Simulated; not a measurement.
## Al2SbP3: single-point calculation

Al2SbP3 (6 atoms in the cell), computed with DFT, r2SCAN+rVV10, plane waves, PAW, no spin polarisation.

The structure was built on a prototype by a generator; it need not be a known phase. The geometry comes from this level: r2scan-rvv10. Figures and captions count atoms from 1; the log counts them from 0 in places.

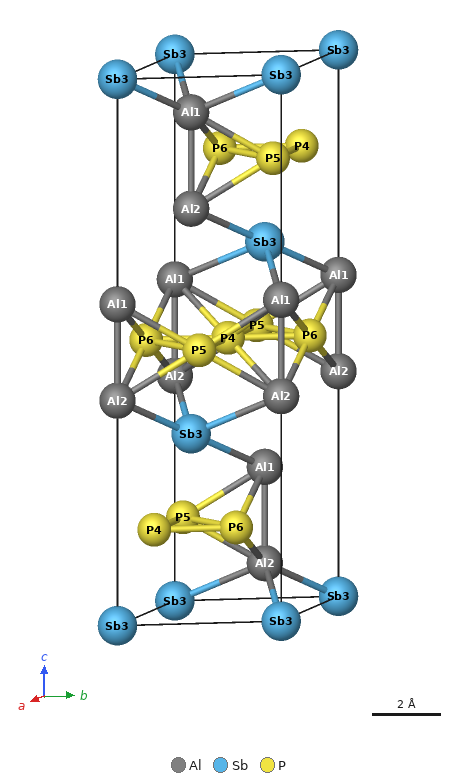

Figure 1. The structure (ball-and-stick view of the cell 3 times as large as that of the calculation, set on its symmetry axes, seen slightly off an axis; atoms are numbered from 1 in the order of the input). An atom can appear more than once, as a periodic image.

Input
```yaml
crystal:
  lattice:
    - [2.4462500733, 1.4123431364, 5.4354093356]
    - [-2.4462500733, 1.4123431364, 5.4354093356]
    - [0.0, -2.8246862786, 5.4354093341]
  atoms:
    - { symbol: Al, position: [0.5881228548, 0.5881228548, 0.5881228548] }
    - { symbol: Al, position: [0.4118771452, 0.4118771452, 0.4118771452] }
    - { symbol: Sb, position: [0.0, 0.0, 0.0] }
    - { symbol: P, position: [0.0, 0.5, 0.0] }
    - { symbol: P, position: [0.5, 0.0, 0.0] }
    - { symbol: P, position: [0.0, 0.0, 0.5] }
kpoints:
  mp_grid: { grid: [8, 8, 8] }
  band_path:
    path:
      - [0.0, 0.0, 0.0]
      - [0.5, 0.5, 0.5]
      - [0.7883217098, 0.2116782902, 0.5]
      - [0.5, -0.2116782902, 0.2116782902]
      - [0.5, 0.0, 0.0]
      - [0.3558391451, -0.3558391451, 0.0]
      - [0.6441608549, 0.0, 0.3558391451]
      - [0.5, 0.0, 0.5]
    npoints: 1
hamiltonian:
  xc: r2scan
  dispersion: rvv10
scf:
  occupations: { method: fermi_dirac, width: 0.03 }
  n_extra_bands: 5
output:
  forces: true
  stress: true
  eigenvalues: true
  write_density: true
  write_potential: true
  elf: true
  volumetric_format: npy
```

Launch command:
```bash
dft run input.yaml --threads 2 --pin off --max-ram 2211MiB --backend cpu --events-out ev --progress --plain --runs-dir out
```

Output
```
scf.n_extra_bands = 5 over 18 filled bands (N_el = 36.0): the run solves 23 bands
Engine: dft, aarch64-unknown-linux-gnu
Pseudopotentials: kind: paw
Pseudopotential: Al, paw, valence charge 3, recommended cutoff 500 eV (meta_gga), Al.paw
Pseudopotential: Sb, paw, valence charge 15, recommended cutoff 500 eV (meta_gga), Sb.paw
Pseudopotential: P, paw, valence charge 5, recommended cutoff 500 eV (meta_gga), P.paw
Functional definition: r2SCAN+rVV10
  parameter k0 = 0.174
  parameter k1 = 0.065
  parameter a1 = 4.9479
  exchange = r2scan_x(k0 = k0, k1 = k1, a1 = a1)
  correlation = r2scan_c + rvv10(11.95, 0.0093)
Crystal: 6 atoms, lattice volume = 112.674 Å³
Basis set: ecut = 500 eV, 2821 PW (Γ), exchange–correlation on 200×200×200 points (64 copies of the dense FFT grid, shifted against one another)
Bands: 23, of which v1, the nominal top of the filled ones, is band 18 counted from 1 (17 counted from 0)
Symmetry: 12 space group operations
Space group: R-3m (ITA 166), of the structure as read, at distance tolerance 4.8e-5 Å
k-points: 65 of 512
Non-local potential: Al, projectors of the file, l = 0: 2, l = 1: 2, l = 2: 1
Non-local potential: Sb, projectors of the file, l = 0: 2, l = 1: 2, l = 2: 2, l = 3: 2
Non-local potential: P, projectors of the file, l = 0: 2, l = 1: 2, l = 2: 2
PAW form: soft (Blöchl's): semilocal exchange-correlation on the pseudo side does not see the compensation charge
rVV10 density: all electrons in the spheres
PAW frozen core: Al, regenerated for the run's functional (the file was generated under x = pbe(κ = 0.804, μ = 0.2195149727645171), c = pbe(β = 0.06672455060314922))
PAW frozen core: Sb, regenerated for the run's functional (the file was generated under x = pbe(κ = 0.804, μ = 0.2195149727645171), c = pbe(β = 0.06672455060314922))
PAW frozen core: P, regenerated for the run's functional (the file was generated under x = pbe(κ = 0.804, μ = 0.2195149727645171), c = pbe(β = 0.06672455060314922))
PAW one-centre angular grid: Al, 302 points (default); XC on 160 Gauss nodes
PAW one-centre angular grid: Sb, 590 points (default); XC on 160 Gauss nodes
PAW one-centre angular grid: P, 302 points (default); XC on 160 Gauss nodes
Initial density: superposition of atomic densities (neutral atoms: chi_scale 0, normalization atom), corrected by the library's trained network
Initial wavefunctions: pseudopotential atomic-orbital guess
Functional: x = r2scan, c = r2scan + rvv10(b = 11.95, C = 0.0093); τ floored in thin density (d = 2e-4 eV/Å³)
SCF iter   1: F=—  HF=-9849.810707 eV  |F-HF|=—  |Δ(HF+E_count)|=         —  Δρ=4.61e-3  dr2=2.33e-2  dr2_τ=1.56e-2  ethr=1.77e-3  ⟨swp⟩=7.8  Hψ=8570  notcnv=0
preconditioner: auto → Kerker (q_TF=auto, 2.256 Å⁻¹)  [metal: Δε(μ)=0.036 eV  Ē_g=7.950 eV  σ=0.030 eV  W_gap=0.29  n_scr=20 (ndim 8)  ℏωp=17.8 eV  f_vac=0.000  D(μ)=2.85/eV (n_scr^D=20)]
SCF iter   2: F=—  HF=-9849.857095 eV  |F-HF|=—  |Δ(HF+E_count)|=   4.64e-2  Δρ=2.85e-3  dr2=7.44e-3  dr2_τ=2.63e-4  ethr=6.47e-5  ⟨swp⟩=2.4  Hψ=3222  notcnv=0  defer=10
SCF iter   3: F=—  HF=-9849.856939 eV  |F-HF|=—  |Δ(HF+E_count)|=   1.57e-4  Δρ=6.26e-4  dr2=4.85e-4  dr2_τ=2.55e-5  ethr=2.07e-5  ⟨swp⟩=2.5  Hψ=2398  notcnv=0  defer=10
SCF iter   4: F=—  HF=-9849.856946 eV  |F-HF|=—  |Δ(HF+E_count)|=   7.27e-6  Δρ=1.51e-4  dr2=3.20e-5  dr2_τ=2.91e-6  ethr=1.35e-6  ⟨swp⟩=2.5  Hψ=2375  notcnv=0  defer=10
SCF iter   5: F=—  HF=-9849.856942 eV  |F-HF|=—  |Δ(HF+E_count)|=   4.23e-6  Δρ=4.47e-5  dr2=3.44e-6  dr2_τ=2.02e-8  ethr=8.89e-8  ⟨swp⟩=2.0  Hψ=2291  notcnv=0  defer=10
SCF iter   6: F=—  HF=-9849.856943 eV  |F-HF|=—  |Δ(HF+E_count)|=   1.05e-6  Δρ=1.52e-5  dr2=4.57e-7  dr2_τ=7.39e-9  ethr=9.55e-9  ⟨swp⟩=2.0  Hψ=2204  notcnv=0  defer=10
SCF iter   7: F=-9849.856943 eV  HF=-9849.856943 eV  |F-HF|=7.71e-10  |Δ(HF+E_count)|=   1.07e-7  Δρ=3.01e-6  dr2=1.77e-8  dr2_τ=1.44e-10  ethr=2.78e-10  ⟨swp⟩=12.5  Hψ=11850  notcnv=0
SCF 1 converged in 7 iterations: F = -9849.856943 eV  dr2 = 1.77e-8
  greatest PAW one-centre occupation: 0.994 electrons in one spin orbital (limit 2), on the Sb atom at site 2 (counted from 0), in its partial waves of l = 2
NSCF: frozen V_eff on 8 k-points
SCF converged after 7 iterations
Free energy (F): -9849.856943 eV
Harris-Foulkes:  -9849.856943 eV  (|F-HF|=7.71e-10)
Internal energy: -9849.848240 eV  (E = F + TS)
E sigma→0 (E₀):  -9849.852591 eV
Entropy (-TS):   -0.008703 eV (-1.451 meV/atom)
Fermi energy:    9.267409 eV
--- Per-component energies (eV) ---
  E_band       = -131.795712
  E_kinetic    = 460.476732
  E_local      = -2011.836046  (includes V_loc(G=0)·N_el)
  E_nonlocal   = 481.715871
  E_hartree    = 907.214202
  E_xc         = -370.161837
  E_vxc        = -360.578287  (∫ρ·V_xc dr)
  E_paw        = -7274.196370  (= ΣΔE_a)
  E_vpaw       = -535.617059  (= ΣTr[D̂ρ^β])
  E_aug_tail   = 0.000000  (compensation charges beyond the density's cutoff)
  E_vtau       = 19.614821  (kinetic-family band-sum trace: ∫τ·v_τ [+ j·A + Jᵃ·Aᵃ] dr)
  E_ewald      = -2043.174086
  E_core_change = 0.113294  (= ΣΔE_core)
  E_smearing   = -0.008703  (= −TS)
  E_closure    = -0.000000  (closes the sum)
  Σ components = -9849.856943   (vs F -9849.856943, Δ=0.00e0)
--- Forces (eV/Å), atoms counted from 1 ---
  atom   1  Al     0.00000000    -0.00000000     0.12866684
  atom   2  Al     0.00000000     0.00000000    -0.12866684
  atom   3  Sb     0.00000000    -0.00000000    -0.00000000
  atom   4  P      0.00000000    -0.00000000     0.00000000
  atom   5  P      0.00000000     0.00000000    -0.00000000
  atom   6  P      0.00000000     0.00000000     0.00000000
  max |Σ_I F_I| component: 4.05e-18 eV/Å
--- Stress (GPa, compression-positive) ---
       -1.432371       0.000000       0.000000
       -0.000000      -1.432371      -0.000000
        0.000000      -0.000000       2.667207
  P = ⅓ Tr σ = -0.0658 GPa (-0.658 kbar)
--- Band table (eV; the first three rows and the last of 65) ---
  k-point 0: bands = ["-21.0753", "-21.0428", "-21.0428", "-20.9555", "-20.9555", "-6.8406", "-0.6779", "0.4945", "0.6180", "0.6180", "1.8403", "2.7117", "2.7117", "5.0879", "6.3680", "6.3680", "8.7729", "9.3548", "9.3548", "9.5577", "11.0871", "11.0871", "12.6560"]
  k-point 1: bands = ["-21.0752", "-21.0429", "-21.0428", "-20.9555", "-20.9553", "-6.7185", "-0.8942", "-0.6103", "0.3435", "1.3634", "2.0526", "2.9190", "3.2183", "5.5199", "6.0943", "6.1623", "8.1869", "9.4732", "9.9075", "10.4277", "11.0522", "11.1029", "12.4760"]
  k-point 2: bands = ["-21.0750", "-21.0430", "-21.0429", "-20.9555", "-20.9549", "-6.3594", "-2.2546", "-0.5975", "-0.0955", "1.2360", "2.2856", "4.2211", "4.3154", "4.9476", "5.6688", "7.0172", "7.9575", "8.7252", "11.1043", "11.2230", "11.2414", "11.8661", "12.0888"]
  k-point 64: bands = ["-21.0750", "-21.0427", "-21.0427", "-20.9555", "-20.9555", "-6.6495", "-2.3809", "0.4996", "0.4996", "1.0051", "2.7679", "2.7679", "5.1529", "5.4561", "7.1957", "7.4462", "7.4462", "8.2768", "8.3337", "8.3337", "12.0377", "12.0377", "12.0560"]
```

File bands.tsv
```
# k_distance	band_0	band_1	band_2	band_3	band_4	band_5	band_6	band_7	band_8	band_9	band_10	band_11	band_12	band_13	band_14	band_15	band_16	band_17	band_18	band_19	band_20	band_21	band_22
# fermi_ev = 9.267409
# lock_threshold_ev = 1e-6
# [0, 0, 0] at k_distance = 0.000000
# [0.5, 0.5, 0.5] at k_distance = 0.577986
# [0.7883217098, 0.2116782902, 0.5] at k_distance = 1.318540
# [0.5, -0.2116782902, 0.2116782902] at k_distance = 1.752790
# [0.5, 0, 0] at k_distance = 2.296485
# [0.3558391451, -0.3558391451, 0] at k_distance = 2.794944
# [0.6441608549, 0, 0.3558391451] at k_distance = 3.193063
# [0.5, 0, 0.5] at k_distance = 3.563340
# levels_relative_to = fermi_ev
# free_energy_ev = -9849.856943
# largest_residual_norms_ev = 1.398e-3 1.387e-3 1.397e-3 1.408e-3 1.404e-3 8.516e-4 1.134e-3 6.640e-4 5.672e-4 7.520e-4 6.865e-4 6.741e-4 8.251e-4 6.045e-4 1.078e-3 1.698e-3 2.589e-3 9.697e-4 1.770e-3 2.037e-3 1.039e-3 1.085e-3 3.069e-3
0.000000	-30.342694	-30.310239	-30.310239	-30.222869	-30.222869	-16.108014	-9.945329	-8.772871	-8.649425	-8.649425	-7.427148	-6.555737	-6.555737	-4.179510	-2.899447	-2.899447	-0.494468	0.087347	0.087347	0.290326	1.819737	1.819737	3.388579
0.577986	-30.342380	-30.310141	-30.310141	-30.222863	-30.222863	-15.916912	-11.648310	-8.767777	-8.767777	-8.262281	-6.499474	-6.499474	-4.114518	-3.811274	-2.071759	-1.821250	-1.821250	-0.990596	-0.933750	-0.933750	2.770284	2.770284	2.788613
1.318540	-30.341897	-30.310580	-30.310396	-30.222439	-30.222074	-14.189042	-13.574547	-11.260112	-10.028153	-6.138379	-5.576428	-5.201994	-5.074147	-3.445861	-3.071049	-2.657112	-0.425223	0.409753	0.520620	1.331013	2.108046	3.007391	3.045832
1.752790	-30.341897	-30.310580	-30.310396	-30.222439	-30.222074	-14.189042	-13.574547	-11.260112	-10.028153	-6.138379	-5.576428	-5.201994	-5.074147	-3.445861	-3.071049	-2.657112	-0.425223	0.409753	0.520620	1.331013	2.108046	3.007391	3.045832
2.296485	-30.342031	-30.310609	-30.310362	-30.222858	-30.221758	-14.640378	-13.384289	-9.778432	-9.730808	-8.540011	-6.361145	-4.290511	-4.205482	-4.133274	-2.161777	-1.660645	-1.333956	-1.228955	-1.115094	1.954065	2.782757	3.008537	3.743749
2.794944	-30.341898	-30.310579	-30.310422	-30.222350	-30.222134	-13.955252	-13.808456	-11.350106	-9.905042	-6.553399	-5.266717	-4.776290	-4.715250	-4.162522	-3.769906	-2.214432	-1.076375	1.034423	1.680466	1.767008	1.985190	2.306707	3.068832
3.193063	-30.341898	-30.310579	-30.310422	-30.222350	-30.222134	-13.955252	-13.808456	-11.350106	-9.905042	-6.553399	-5.266717	-4.776290	-4.715250	-4.162522	-3.769906	-2.214432	-1.076375	1.034423	1.680466	1.767008	1.985190	2.306707	3.068832
3.563340	-30.341925	-30.310688	-30.310224	-30.222863	-30.221749	-14.468358	-13.505090	-10.209381	-9.921573	-8.310201	-7.020336	-3.284744	-3.104991	-2.104381	-1.973446	-1.585397	-1.535211	-1.279022	-1.258897	-0.074701	1.099906	1.746195	2.895429
```

File rho_z.tsv
```
# z_ang	rho[e/angstrom^3]
# format = dft-planar-average/11
# lattice	2.446250073	1.412343136	5.435409336
# lattice	-2.446250073	1.412343136	5.435409336
# lattice	0.000000000	-2.824686279	5.435409334
# sites	6
# site	13	0.000000000	-0.000000003	9.590065365
# site	13	0.000000000	-0.000000002	6.716162640
# site	51	0.000000000	0.000000000	0.000000000
# site	15	-1.223125037	0.706171568	2.717704668
# site	15	1.223125037	0.706171568	2.717704668
# site	15	0.000000000	-1.412343139	2.717704667
0.000000	7.529269e-1
0.122511	7.357160e-1
0.245023	6.880625e-1
0.367534	6.202461e-1
0.490045	5.448372e-1
0.612556	4.725190e-1
0.735068	4.096546e-1
0.857579	3.581951e-1
0.980090	3.171917e-1
1.102601	2.846297e-1
1.225113	2.586619e-1
1.347624	2.380507e-1
1.470135	2.220980e-1
1.592646	2.103845e-1
1.715158	2.025144e-1
1.837669	1.979547e-1
1.960180	1.959775e-1
2.082692	1.956830e-1
2.205203	1.961110e-1
2.327714	1.964403e-1
2.450225	1.961910e-1
2.572737	1.953069e-1
2.695248	1.940598e-1
2.817759	1.928445e-1
2.940270	1.919918e-1
3.062782	1.916890e-1
3.185293	1.919918e-1
3.307804	1.928445e-1
3.430316	1.940598e-1
3.552827	1.953069e-1
3.675338	1.961910e-1
3.797849	1.964403e-1
3.920361	1.961110e-1
4.042872	1.956830e-1
4.165383	1.959775e-1
4.287894	1.979547e-1
4.410406	2.025144e-1
4.532917	2.103845e-1
4.655428	2.220980e-1
4.777939	2.380507e-1
4.900451	2.586619e-1
5.022962	2.846297e-1
5.145473	3.171917e-1
5.267985	3.581951e-1
5.390496	4.096546e-1
5.513007	4.725190e-1
5.635518	5.448372e-1
5.758030	6.202461e-1
5.880541	6.880625e-1
6.003052	7.357160e-1
```

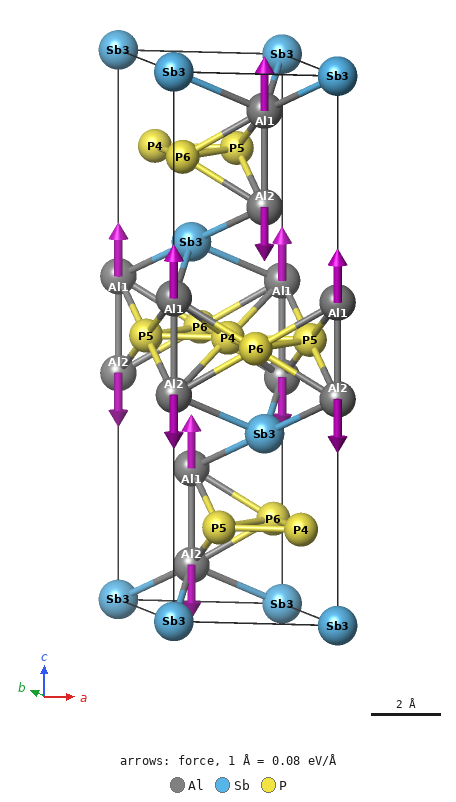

Figure 2. Forces on the atoms as pink arrows (ball-and-stick view of the cell 3 times as large as that of the calculation, set on its symmetry axes, seen slightly off an axis; atoms are numbered from 1 in the order of the input). The largest act on Al1, Al2 (0.13 eV/Å). The geometry is not a stationary point of this energy.

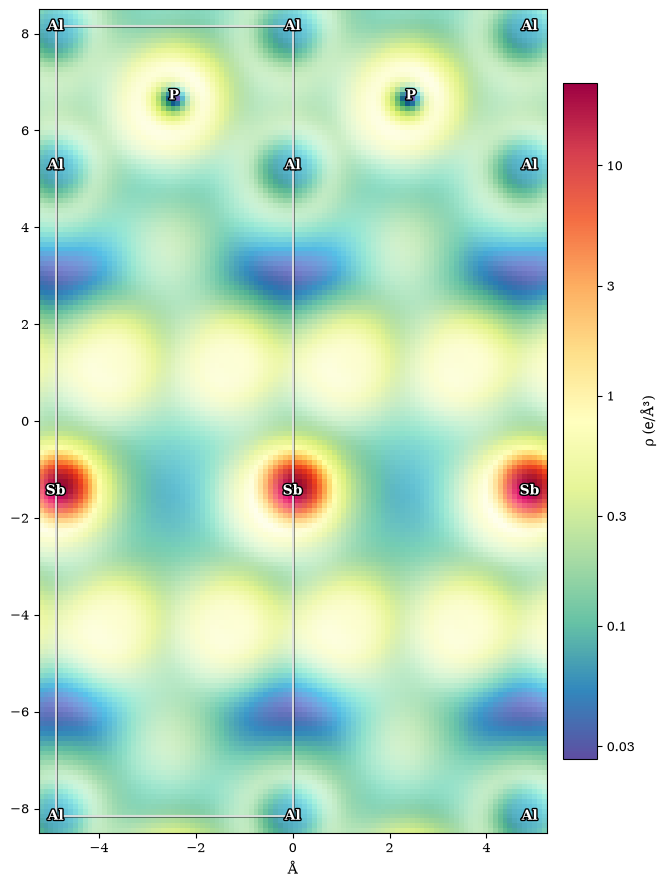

Figure 3. Valence electron density on the (010) plane of the conventional cell. The section cuts through Al, Sb and P sites. Al–P (2.84 Å): ρ is about 0.23 e/Å³ halfway. Al–Al (2.87 Å): ρ is about 0.19 e/Å³ halfway. Away from the nuclei the density in this plane falls to 0.03 e/Å³ at its lowest. In a PAW calculation such maps are meaningful between the atoms, not at the nuclei.

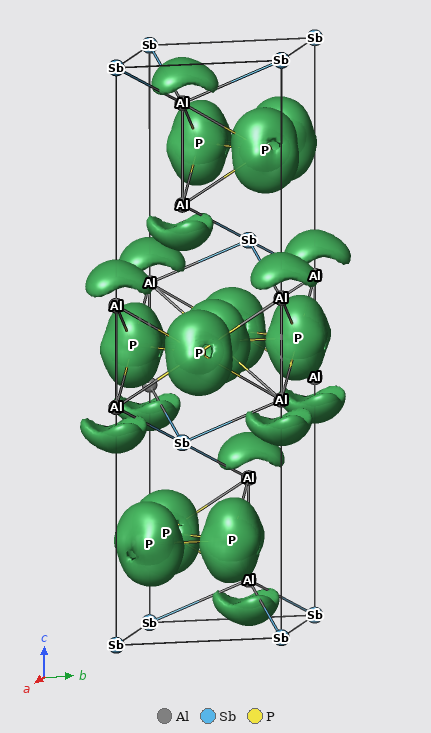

Figure 4. Isosurface of the electron localisation function at 0.7 (green), seen slightly off an axis. Core shells and regions of very low density are left out. Sticks mark near contacts. The outline is the cell set on symmetry axes. Profiles from the grid: P–P (2.45 Å): the ELF peaks at about 0.75 between the atoms, which marks localised, shared-pair bonding. Al–P (2.84 Å): the ELF peaks at about 0.80 in the valence shell of P, 0.8 Å from its nucleus, and drops to about 0.45 between the two atoms.

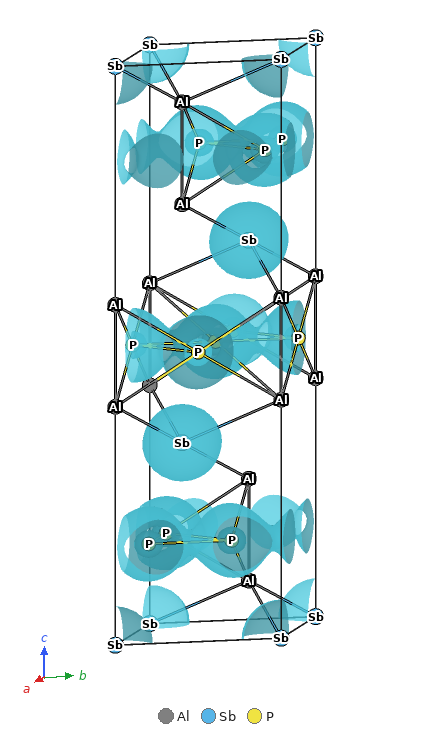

Figure 5. Isosurface of the valence charge density (pseudo) at 0.4 e/Å³ (cyan), seen slightly off an axis. Sticks mark near contacts. The outline is the cell set on symmetry axes. At this value the density is joined into sheets; it holds about 55 % of the electrons treated as valence (semicore included). It is pinched off along the Al–P (2.84 Å), Al–Al (2.87 Å) and Al–Sb (3.10 Å) contacts. On the grid the lowest density along these lines, outside the cores, is 0.47 e/Å³ (P–P, 2.45 Å), 0.2 e/Å³ (Al–P, 2.84 Å), 0.19 e/Å³ (Al–Al, 2.87 Å) and 0.18 e/Å³ (Al–Sb, 3.10 Å).

Key numbers

- outcome: converged
- space group (tolerance 0.01 Å): R-3m (166)
- electrons treated: 36
- free energy: −9849.8569 eV
- Fermi energy: 9.267 eV
- band gap: none (metallic)
- pressure: −0.07 GPa
- largest force (length of the vector): 0.129 eV/Å
- hardware: 2 threads of Arm Neoverse V1, 24 GiB of memory available, shared host
- wall time: 23 s (CPU time 45 s)
- peak memory: 1.1 GiB
